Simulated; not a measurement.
# Where the states of glassy 62SiO₂-19Al₂O₃-19CaO (mol %) lie

Glassy 62SiO₂-19Al₂O₃-19CaO (mol %). The cell has 118 atoms. It was melted and quenched with a classical force field, then relaxed with the functional used here. Computed with PBEsol (a plane-wave cutoff of 420 eV and the Γ point alone). The curves show what each element contributes.

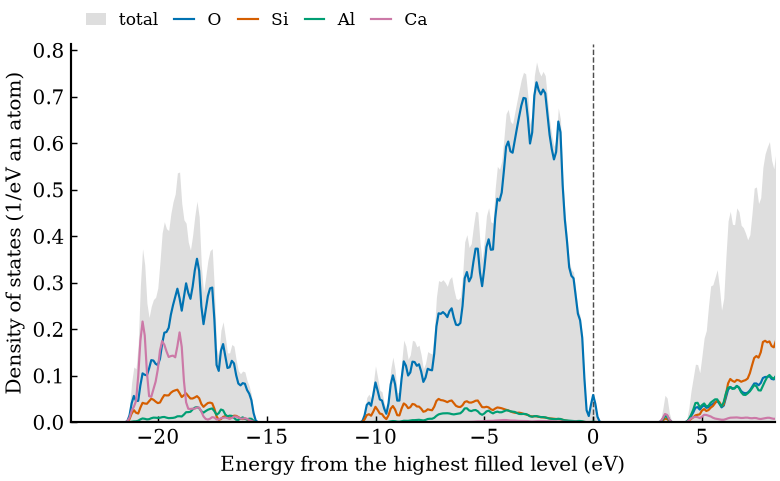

Filled and empty levels are 3.3 eV apart. Only the Γ point was run; other k-points may narrow this a little. The uppermost 1.5 eV of filled states are almost all O p. Above the gap the curves fall short of the total, since atomic orbitals describe the empty states only in part. The lone peak at 3.3 eV is a single level: the Γ point catches only the bottom of that band, and more k-points would fill the empty stretch above it. PBEsol as a rule gives too small a gap. This cell is one sample of the disorder; single levels at the edges of the gap, and with them its width, differ from sample to sample.

Cost of the run (SCF and DOS, PBEsol, Ca7Al14Si23O74, 118 atoms, k-mesh 1×1×1, cutoff 420 eV): 21 s of wall time on 4 threads of Intel Xeon Platinum 8375C at 2.90GHz (Ice Lake), shared host.
